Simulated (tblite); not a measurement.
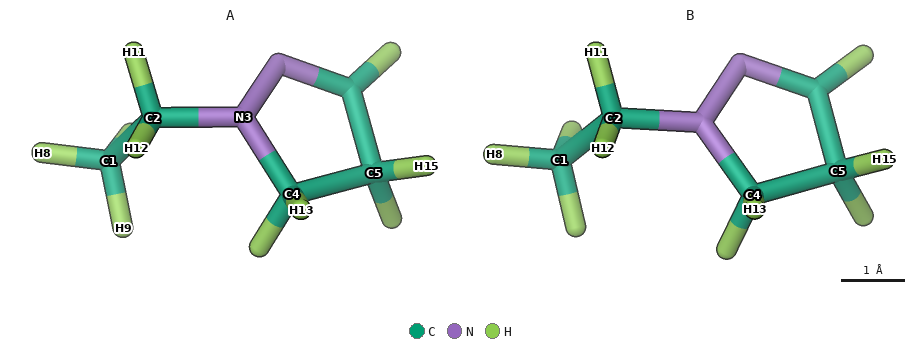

Two geometries of C5H10N2, drawn at one scale. One is the start of a relaxation, the other its converged end. Style: stick. Shown at a tilt.

The calculation used GFN2-xTB geometry optimisation, gas phase in tblite. 

Which one is relaxed?

Answer. Structure A is the relaxed one. Over 63 geometry steps the energy falls by 16.1 kJ/mol. The atom that moves furthest after the best rigid fit is an H atom (0.30 Å). Largest moves by element: H 0.30 Å, N 0.26 Å, C 0.16 Å. Near-neighbour distances that change, for instance: C–N 1.300 → 1.270 Å, C–H 1.100 → 1.072 Å, C–N 1.447 → 1.469 Å, N–N 1.367 → 1.345 Å. Bond angles that change, for instance: N–N–C 105.9° → 110.7°, C–C–H 120.9° → 124.8°, C–N–N 121.5° → 117.7°. Cost: 0.25 s on 1 thread of Arm Neoverse V2 (shared host).
